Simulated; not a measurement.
**Run report: WH₂Cl₅OF, molecular dynamics (part 1 of 3)**

WH₂Cl₅OF, computed with RKS PBE/def2-SVP.

It belongs to a series of runs on one base structure; here: dynamics from the highest image of the converged band. Figures and captions count atoms from 1; the log counts them from 0 in places.

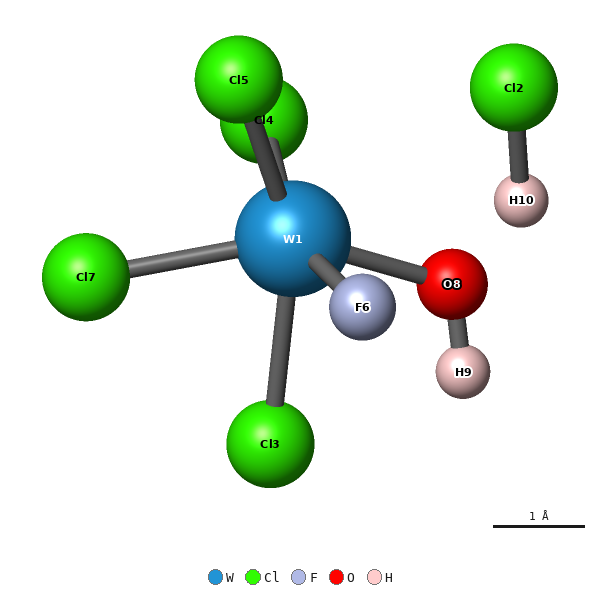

Fig. 1: The starting structure (ball-and-stick view, seen at a tilt; atoms are numbered from 1 in the order of the input). Sticks mark near contacts. Bond lengths as drawn: Cl–H 1.46 Å, Cl–W 2.29 to 2.42 Å, F–W 1.88 Å, H–O 0.98 Å and O–W 2.04 Å.

### Results in brief

```tsv
quantity	value
outcome	finished
mean temperature over the second half	263 K
trajectory	200 steps, 100 fs
ensemble	nve
temperature in the input	100.0 K
time step	0.5 fs
potential energy (last step)	−69189.6555 eV
mean-field energy (last step)	−69189.6555 eV
largest force (length of the vector) (last step)	1.103 eV/Å
hardware	4 threads of Arm Neoverse V2, 24 GiB of memory available, shared host
wall time	8.6 min (CPU time 33 min)
peak memory	0.29 GiB
```

So short a trajectory is not equilibrated.

### Input file
```yaml
crystal:
  periodic: [false, false, false]
  atoms:
    - { symbol: W, position_ang: [0.206064, 0.282923, -0.110266] }
    - { symbol: Cl, position_ang: [-0.631278, 0.711112, 2.704453] }
    - { symbol: Cl, position_ang: [2.413929, 0.058859, -1.072703] }
    - { symbol: Cl, position_ang: [-0.269655, 2.515875, -0.329062] }
    - { symbol: Cl, position_ang: [-2.060713, -0.260296, -0.002827] }
    - { symbol: F, position_ang: [0.466341, -1.421459, 0.637832] }
    - { symbol: Cl, position_ang: [-0.21048, -0.130269, -2.361208] }
    - { symbol: O, position_ang: [1.545563, 0.928986, 1.292493] }
    - { symbol: H, position_ang: [2.479505, 0.672862, 1.12157] }
    - { symbol: H, position_ang: [0.774524, 0.87781, 2.33672] }
basis:
  gaussian: { orbitals: def2-SVP }
hamiltonian:
  xc: pbe
md:
  timestep: 0.5
  n_steps: 200
  ensemble: nve
  temperature: 100.0
  initial_velocities: maxwell_boltzmann
  seed: 7622
```

Command:
```bash
dft run input.yaml --threads 4 --pin off --max-ram 5120MiB --backend cpu --events-out ev --progress --plain --runs-dir out
```

### Output
```
Engine: dft, aarch64-unknown-linux-gnu
Functional definition: PBE
  parameter kappa = 0.804
  parameter beta = 0.06672455060314922
  exchange = pbe_x(kappa = kappa, mu = beta*pi^2/3)
  correlation = pbe_c(beta = beta)
1689 factors; their error is unknown
mean field evaluation 1: about -69178.4755 eV, gradient 7.4e1 eV
mean field evaluation 2: about -68882.4209 eV, gradient 3.2e2 eV
mean field evaluation 4: about -69183.3578 eV, gradient 4.8e1 eV
mean field evaluation 8: about -69189.4746 eV, gradient 1.7e0 eV
mean field evaluation 16: about -69189.3787 eV, gradient 8.2e-3 eV
mean field -69189.37869425 eV, -2542.6627687684 hartree, gradient 3.2e-5 eV, S^2 0.000000; 0 other end points of the search recorded, 0 dependent functions left out
the calculation of the forces begins
reference -69189.37876560 eV, -2542.6627713903 hartree; 59, 59 occupied and 101, 101 virtual orbitals, 1689 factors
md step     0: t =     0.00 fs  T =   100.0 K  F+E_penalty+E_count = -69189.37869425 eV  E_kin = 0.103408 eV  conserved = -69189.27528625 eV  (36 SCF iters)
these checks for a lower state are left out or cut short: starts, cluster_reference, orbital_swaps, neighbouring_geometries, increment
1689 factors; their error is unknown
mean field -69189.37810638 eV, -2542.6627471647 hartree, gradient 1.2e-5 eV, S^2 0.000000; 0 other end points of the search recorded, 0 dependent functions left out
the calculation of the forces begins
reference -69189.37817772 eV, -2542.6627497861 hartree; 59, 59 occupied and 101, 101 virtual orbitals, 1689 factors
md step     1: t =     0.50 fs  T =    99.4 K  F+E_penalty+E_count = -69189.37810638 eV  E_kin = 0.102823 eV  conserved = -69189.27528300 eV  (35 SCF iters)
[... from here on the SCF iterations and repeated set-up lines of each step are left out, up to the last step ...]
md step     2: t =     1.00 fs  T =    98.1 K  F+E_penalty+E_count = -69189.37671058 eV  E_kin = 0.101446 eV  conserved = -69189.27526492 eV  (35 SCF iters)
md step     3: t =     1.50 fs  T =    96.3 K  F+E_penalty+E_count = -69189.37480860 eV  E_kin = 0.099568 eV  conserved = -69189.27524030 eV  (35 SCF iters)
md step     4: t =     2.00 fs  T =    94.4 K  F+E_penalty+E_count = -69189.37280197 eV  E_kin = 0.097583 eV  conserved = -69189.27521927 eV  (35 SCF iters)
md step     5: t =     2.50 fs  T =    92.7 K  F+E_penalty+E_count = -69189.37103418 eV  E_kin = 0.095825 eV  conserved = -69189.27520938 eV  (35 SCF iters)
md step     6: t =     3.00 fs  T =    91.3 K  F+E_penalty+E_count = -69189.36966691 eV  E_kin = 0.094453 eV  conserved = -69189.27521407 eV  (34 SCF iters)
md step     7: t =     3.50 fs  T =    90.3 K  F+E_penalty+E_count = -69189.36862662 eV  E_kin = 0.093395 eV  conserved = -69189.27523129 eV  (35 SCF iters)
md step     8: t =     4.00 fs  T =    89.3 K  F+E_penalty+E_count = -69189.36763799 eV  E_kin = 0.092384 eV  conserved = -69189.27525444 eV  (35 SCF iters)
md step     9: t =     4.50 fs  T =    88.1 K  F+E_penalty+E_count = -69189.36633204 eV  E_kin = 0.091058 eV  conserved = -69189.27527370 eV  (35 SCF iters)
md step    10: t =     5.00 fs  T =    86.2 K  F+E_penalty+E_count = -69189.36439779 eV  E_kin = 0.089117 eV  conserved = -69189.27528047 eV  (35 SCF iters)
md step    11: t =     5.50 fs  T =    83.6 K  F+E_penalty+E_count = -69189.36172044 eV  E_kin = 0.086450 eV  conserved = -69189.27527020 eV  (34 SCF iters)
md step    12: t =     6.00 fs  T =    80.5 K  F+E_penalty+E_count = -69189.35845005 eV  E_kin = 0.083204 eV  conserved = -69189.27524575 eV  (34 SCF iters)
md step    13: t =     6.50 fs  T =    77.1 K  F+E_penalty+E_count = -69189.35495718 eV  E_kin = 0.079740 eV  conserved = -69189.27521686 eV  (34 SCF iters)
md step    14: t =     7.00 fs  T =    74.0 K  F+E_penalty+E_count = -69189.35168283 eV  E_kin = 0.076487 eV  conserved = -69189.27519612 eV  (33 SCF iters)
md step    15: t =     7.50 fs  T =    71.3 K  F+E_penalty+E_count = -69189.34894635 eV  E_kin = 0.073754 eV  conserved = -69189.27519239 eV  (34 SCF iters)
md step    16: t =     8.00 fs  T =    69.2 K  F+E_penalty+E_count = -69189.34680924 eV  E_kin = 0.071603 eV  conserved = -69189.27520622 eV  (34 SCF iters)
md step    17: t =     8.50 fs  T =    67.5 K  F+E_penalty+E_count = -69189.34506671 eV  E_kin = 0.069838 eV  conserved = -69189.27522914 eV  (35 SCF iters)
md step    18: t =     9.00 fs  T =    65.9 K  F+E_penalty+E_count = -69189.34337219 eV  E_kin = 0.068123 eV  conserved = -69189.27524912 eV  (35 SCF iters)
md step    19: t =     9.50 fs  T =    64.0 K  F+E_penalty+E_count = -69189.34142203 eV  E_kin = 0.066166 eV  conserved = -69189.27525626 eV  (35 SCF iters)
md step    20: t =    10.00 fs  T =    61.8 K  F+E_penalty+E_count = -69189.33910732 eV  E_kin = 0.063860 eV  conserved = -69189.27524754 eV  (35 SCF iters)
md step    21: t =    10.50 fs  T =    59.3 K  F+E_penalty+E_count = -69189.33656488 eV  E_kin = 0.061338 eV  conserved = -69189.27522680 eV  (35 SCF iters)
md step    22: t =    11.00 fs  T =    57.0 K  F+E_penalty+E_count = -69189.33411968 eV  E_kin = 0.058917 eV  conserved = -69189.27520220 eV  (35 SCF iters)
md step    23: t =    11.50 fs  T =    55.1 K  F+E_penalty+E_count = -69189.33215677 eV  E_kin = 0.056974 eV  conserved = -69189.27518301 eV  (34 SCF iters)
md step    24: t =    12.00 fs  T =    54.0 K  F+E_penalty+E_count = -69189.33097844 eV  E_kin = 0.055802 eV  conserved = -69189.27517602 eV  (35 SCF iters)
md step    25: t =    12.50 fs  T =    53.7 K  F+E_penalty+E_count = -69189.33069859 eV  E_kin = 0.055516 eV  conserved = -69189.27518302 eV  (35 SCF iters)
md step    26: t =    13.00 fs  T =    54.2 K  F+E_penalty+E_count = -69189.33120905 eV  E_kin = 0.056008 eV  conserved = -69189.27520145 eV  (35 SCF iters)
md step    27: t =    13.50 fs  T =    55.1 K  F+E_penalty+E_count = -69189.33222348 eV  E_kin = 0.056999 eV  conserved = -69189.27522399 eV  (35 SCF iters)
md step    28: t =    14.00 fs  T =    56.2 K  F+E_penalty+E_count = -69189.33339048 eV  E_kin = 0.058149 eV  conserved = -69189.27524178 eV  (35 SCF iters)
md step    29: t =    14.50 fs  T =    57.2 K  F+E_penalty+E_count = -69189.33443602 eV  E_kin = 0.059189 eV  conserved = -69189.27524706 eV  (35 SCF iters)
md step    30: t =    15.00 fs  T =    58.1 K  F+E_penalty+E_count = -69189.33528339 eV  E_kin = 0.060046 eV  conserved = -69189.27523698 eV  (35 SCF iters)
md step    31: t =    15.50 fs  T =    58.9 K  F+E_penalty+E_count = -69189.33609324 eV  E_kin = 0.060877 eV  conserved = -69189.27521606 eV  (34 SCF iters)
md step    32: t =    16.00 fs  T =    60.0 K  F+E_penalty+E_count = -69189.33719104 eV  E_kin = 0.061996 eV  conserved = -69189.27519493 eV  (35 SCF iters)
md step    33: t =    16.50 fs  T =    61.6 K  F+E_penalty+E_count = -69189.33890204 eV  E_kin = 0.063717 eV  conserved = -69189.27518546 eV  (34 SCF iters)
md step    34: t =    17.00 fs  T =    64.0 K  F+E_penalty+E_count = -69189.34136977 eV  E_kin = 0.066175 eV  conserved = -69189.27519431 eV  (35 SCF iters)
md step    35: t =    17.50 fs  T =    67.0 K  F+E_penalty+E_count = -69189.34445540 eV  E_kin = 0.069236 eV  conserved = -69189.27521897 eV  (35 SCF iters)
md step    36: t =    18.00 fs  T =    70.1 K  F+E_penalty+E_count = -69189.34777726 eV  E_kin = 0.072528 eV  conserved = -69189.27524897 eV  (35 SCF iters)
md step    37: t =    18.50 fs  T =    73.1 K  F+E_penalty+E_count = -69189.35087155 eV  E_kin = 0.075600 eV  conserved = -69189.27527138 eV  (35 SCF iters)
md step    38: t =    19.00 fs  T =    75.5 K  F+E_penalty+E_count = -69189.35338997 eV  E_kin = 0.078112 eV  conserved = -69189.27527775 eV  (35 SCF iters)
md step    39: t =    19.50 fs  T =    77.3 K  F+E_penalty+E_count = -69189.35523546 eV  E_kin = 0.079969 eV  conserved = -69189.27526663 eV  (35 SCF iters)
md step    40: t =    20.00 fs  T =    78.7 K  F+E_penalty+E_count = -69189.35658410 eV  E_kin = 0.081340 eV  conserved = -69189.27524386 eV  (35 SCF iters)
md step    41: t =    20.50 fs  T =    79.9 K  F+E_penalty+E_count = -69189.35779593 eV  E_kin = 0.082577 eV  conserved = -69189.27521886 eV  (37 SCF iters)
md step    42: t =    21.00 fs  T =    81.3 K  F+E_penalty+E_count = -69189.35926531 eV  E_kin = 0.084064 eV  conserved = -69189.27520131 eV  (34 SCF iters)
md step    43: t =    21.50 fs  T =    83.2 K  F+E_penalty+E_count = -69189.36126983 eV  E_kin = 0.086073 eV  conserved = -69189.27519732 eV  (34 SCF iters)
md step    44: t =    22.00 fs  T =    85.7 K  F+E_penalty+E_count = -69189.36387117 eV  E_kin = 0.088663 eV  conserved = -69189.27520816 eV  (35 SCF iters)
md step    45: t =    22.50 fs  T =    88.6 K  F+E_penalty+E_count = -69189.36689533 eV  E_kin = 0.091666 eV  conserved = -69189.27522963 eV  (34 SCF iters)
md step    46: t =    23.00 fs  T =    91.6 K  F+E_penalty+E_count = -69189.36999861 eV  E_kin = 0.094745 eV  conserved = -69189.27525321 eV  (34 SCF iters)
md step    47: t =    23.50 fs  T =    94.3 K  F+E_penalty+E_count = -69189.37280022 eV  E_kin = 0.097531 eV  conserved = -69189.27526956 eV  (34 SCF iters)
md step    48: t =    24.00 fs  T =    96.5 K  F+E_penalty+E_count = -69189.37503461 eV  E_kin = 0.099764 eV  conserved = -69189.27527090 eV  (35 SCF iters)
md step    49: t =    24.50 fs  T =    98.1 K  F+E_penalty+E_count = -69189.37666790 eV  E_kin = 0.101412 eV  conserved = -69189.27525640 eV  (34 SCF iters)
md step    50: t =    25.00 fs  T =    99.3 K  F+E_penalty+E_count = -69189.37791435 eV  E_kin = 0.102682 eV  conserved = -69189.27523201 eV  (33 SCF iters)
md step    51: t =    25.50 fs  T =   100.5 K  F+E_penalty+E_count = -69189.37913697 eV  E_kin = 0.103927 eV  conserved = -69189.27521011 eV  (34 SCF iters)
md step    52: t =    26.00 fs  T =   102.0 K  F+E_penalty+E_count = -69189.38066316 eV  E_kin = 0.105461 eV  conserved = -69189.27520216 eV  (34 SCF iters)
md step    53: t =    26.50 fs  T =   103.9 K  F+E_penalty+E_count = -69189.38261178 eV  E_kin = 0.107399 eV  conserved = -69189.27521255 eV  (33 SCF iters)
md step    54: t =    27.00 fs  T =   106.0 K  F+E_penalty+E_count = -69189.38482772 eV  E_kin = 0.109592 eV  conserved = -69189.27523585 eV  (34 SCF iters)
md step    55: t =    27.50 fs  T =   108.0 K  F+E_penalty+E_count = -69189.38696459 eV  E_kin = 0.111705 eV  conserved = -69189.27525986 eV  (34 SCF iters)
md step    56: t =    28.00 fs  T =   109.7 K  F+E_penalty+E_count = -69189.38866965 eV  E_kin = 0.113397 eV  conserved = -69189.27527249 eV  (35 SCF iters)
md step    57: t =    28.50 fs  T =   110.7 K  F+E_penalty+E_count = -69189.38976910 eV  E_kin = 0.114502 eV  conserved = -69189.27526740 eV  (35 SCF iters)
md step    58: t =    29.00 fs  T =   111.3 K  F+E_penalty+E_count = -69189.39036271 eV  E_kin = 0.115116 eV  conserved = -69189.27524699 eV  (35 SCF iters)
md step    59: t =    29.50 fs  T =   111.8 K  F+E_penalty+E_count = -69189.39078990 eV  E_kin = 0.115570 eV  conserved = -69189.27521958 eV  (35 SCF iters)
md step    60: t =    30.00 fs  T =   112.5 K  F+E_penalty+E_count = -69189.39149741 eV  E_kin = 0.116302 eV  conserved = -69189.27519578 eV  (34 SCF iters)
md step    61: t =    30.50 fs  T =   113.8 K  F+E_penalty+E_count = -69189.39286993 eV  E_kin = 0.117685 eV  conserved = -69189.27518461 eV  (34 SCF iters)
md step    62: t =    31.00 fs  T =   115.9 K  F+E_penalty+E_count = -69189.39508861 eV  E_kin = 0.119899 eV  conserved = -69189.27519003 eV  (34 SCF iters)
md step    63: t =    31.50 fs  T =   118.8 K  F+E_penalty+E_count = -69189.39806627 eV  E_kin = 0.122856 eV  conserved = -69189.27521052 eV  (36 SCF iters)
md step    64: t =    32.00 fs  T =   122.1 K  F+E_penalty+E_count = -69189.40147577 eV  E_kin = 0.126237 eV  conserved = -69189.27523853 eV  (34 SCF iters)
md step    65: t =    32.50 fs  T =   125.3 K  F+E_penalty+E_count = -69189.40486612 eV  E_kin = 0.129603 eV  conserved = -69189.27526356 eV  (34 SCF iters)
md step    66: t =    33.00 fs  T =   128.2 K  F+E_penalty+E_count = -69189.40782748 eV  E_kin = 0.132552 eV  conserved = -69189.27527578 eV  (34 SCF iters)
md step    67: t =    33.50 fs  T =   130.4 K  F+E_penalty+E_count = -69189.41014750 eV  E_kin = 0.134878 eV  conserved = -69189.27526988 eV  (35 SCF iters)
md step    68: t =    34.00 fs  T =   132.1 K  F+E_penalty+E_count = -69189.41189411 eV  E_kin = 0.136646 eV  conserved = -69189.27524830 eV  (34 SCF iters)
md step    69: t =    34.50 fs  T =   133.6 K  F+E_penalty+E_count = -69189.41337910 eV  E_kin = 0.138158 eV  conserved = -69189.27522113 eV  (34 SCF iters)
md step    70: t =    35.00 fs  T =   135.2 K  F+E_penalty+E_count = -69189.41500641 eV  E_kin = 0.139805 eV  conserved = -69189.27520113 eV  (34 SCF iters)
md step    71: t =    35.50 fs  T =   137.2 K  F+E_penalty+E_count = -69189.41707502 eV  E_kin = 0.141877 eV  conserved = -69189.27519837 eV  (33 SCF iters)
md step    72: t =    36.00 fs  T =   139.7 K  F+E_penalty+E_count = -69189.41963176 eV  E_kin = 0.144419 eV  conserved = -69189.27521267 eV  (34 SCF iters)
md step    73: t =    36.50 fs  T =   142.4 K  F+E_penalty+E_count = -69189.42246099 eV  E_kin = 0.147223 eV  conserved = -69189.27523770 eV  (34 SCF iters)
md step    74: t =    37.00 fs  T =   145.0 K  F+E_penalty+E_count = -69189.42519798 eV  E_kin = 0.149937 eV  conserved = -69189.27526107 eV  (35 SCF iters)
md step    75: t =    37.50 fs  T =   147.2 K  F+E_penalty+E_count = -69189.42751041 eV  E_kin = 0.152238 eV  conserved = -69189.27527285 eV  (35 SCF iters)
md step    76: t =    38.00 fs  T =   148.9 K  F+E_penalty+E_count = -69189.42924369 eV  E_kin = 0.153974 eV  conserved = -69189.27527013 eV  (34 SCF iters)
md step    77: t =    38.50 fs  T =   150.1 K  F+E_penalty+E_count = -69189.43046750 eV  E_kin = 0.155211 eV  conserved = -69189.27525650 eV  (36 SCF iters)
md step    78: t =    39.00 fs  T =   151.0 K  F+E_penalty+E_count = -69189.43142034 eV  E_kin = 0.156181 eV  conserved = -69189.27523932 eV  (33 SCF iters)
md step    79: t =    39.50 fs  T =   152.0 K  F+E_penalty+E_count = -69189.43239209 eV  E_kin = 0.157166 eV  conserved = -69189.27522624 eV  (34 SCF iters)
md step    80: t =    40.00 fs  T =   153.2 K  F+E_penalty+E_count = -69189.43360048 eV  E_kin = 0.158377 eV  conserved = -69189.27522308 eV  (33 SCF iters)
md step    81: t =    40.50 fs  T =   154.6 K  F+E_penalty+E_count = -69189.43510459 eV  E_kin = 0.159874 eV  conserved = -69189.27523092 eV  (33 SCF iters)
md step    82: t =    41.00 fs  T =   156.2 K  F+E_penalty+E_count = -69189.43678438 eV  E_kin = 0.161538 eV  conserved = -69189.27524669 eV  (33 SCF iters)
md step    83: t =    41.50 fs  T =   157.7 K  F+E_penalty+E_count = -69189.43838632 eV  E_kin = 0.163122 eV  conserved = -69189.27526414 eV  (35 SCF iters)
md step    84: t =    42.00 fs  T =   158.9 K  F+E_penalty+E_count = -69189.43962102 eV  E_kin = 0.164345 eV  conserved = -69189.27527629 eV  (34 SCF iters)
md step    85: t =    42.50 fs  T =   159.6 K  F+E_penalty+E_count = -69189.44027943 eV  E_kin = 0.165002 eV  conserved = -69189.27527723 eV  (36 SCF iters)
md step    86: t =    43.00 fs  T =   159.6 K  F+E_penalty+E_count = -69189.44032784 eV  E_kin = 0.165063 eV  conserved = -69189.27526487 eV  (34 SCF iters)
md step    87: t =    43.50 fs  T =   159.3 K  F+E_penalty+E_count = -69189.43993878 eV  E_kin = 0.164696 eV  conserved = -69189.27524317 eV  (35 SCF iters)
md step    88: t =    44.00 fs  T =   158.8 K  F+E_penalty+E_count = -69189.43943184 eV  E_kin = 0.164211 eV  conserved = -69189.27522084 eV  (34 SCF iters)
md step    89: t =    44.50 fs  T =   158.5 K  F+E_penalty+E_count = -69189.43914063 eV  E_kin = 0.163933 eV  conserved = -69189.27520780 eV  (35 SCF iters)
md step    90: t =    45.00 fs  T =   158.6 K  F+E_penalty+E_count = -69189.43926166 eV  E_kin = 0.164052 eV  conserved = -69189.27521007 eV  (34 SCF iters)
md step    91: t =    45.50 fs  T =   159.1 K  F+E_penalty+E_count = -69189.43976272 eV  E_kin = 0.164536 eV  conserved = -69189.27522629 eV  (35 SCF iters)
md step    92: t =    46.00 fs  T =   159.7 K  F+E_penalty+E_count = -69189.44040269 eV  E_kin = 0.165154 eV  conserved = -69189.27524821 eV  (35 SCF iters)
md step    93: t =    46.50 fs  T =   160.1 K  F+E_penalty+E_count = -69189.44085560 eV  E_kin = 0.165591 eV  conserved = -69189.27526449 eV  (35 SCF iters)
md step    94: t =    47.00 fs  T =   160.2 K  F+E_penalty+E_count = -69189.44087800 eV  E_kin = 0.165610 eV  conserved = -69189.27526758 eV  (35 SCF iters)
md step    95: t =    47.50 fs  T =   159.7 K  F+E_penalty+E_count = -69189.44043309 eV  E_kin = 0.165178 eV  conserved = -69189.27525507 eV  (35 SCF iters)
md step    96: t =    48.00 fs  T =   159.1 K  F+E_penalty+E_count = -69189.43972497 eV  E_kin = 0.164494 eV  conserved = -69189.27523130 eV  (35 SCF iters)
md step    97: t =    48.50 fs  T =   158.5 K  F+E_penalty+E_count = -69189.43913244 eV  E_kin = 0.163928 eV  conserved = -69189.27520452 eV  (35 SCF iters)
md step    98: t =    49.00 fs  T =   158.5 K  F+E_penalty+E_count = -69189.43907977 eV  E_kin = 0.163896 eV  conserved = -69189.27518380 eV  (34 SCF iters)
md step    99: t =    49.50 fs  T =   159.3 K  F+E_penalty+E_count = -69189.43989460 eV  E_kin = 0.164719 eV  conserved = -69189.27517595 eV  (35 SCF iters)
md step   100: t =    50.00 fs  T =   161.0 K  F+E_penalty+E_count = -69189.44170051 eV  E_kin = 0.166517 eV  conserved = -69189.27518365 eV  (34 SCF iters)
md step   101: t =    50.50 fs  T =   163.6 K  F+E_penalty+E_count = -69189.44437515 eV  E_kin = 0.169170 eV  conserved = -69189.27520471 eV  (35 SCF iters)
md step   102: t =    51.00 fs  T =   166.7 K  F+E_penalty+E_count = -69189.44758613 eV  E_kin = 0.172354 eV  conserved = -69189.27523255 eV  (34 SCF iters)
```
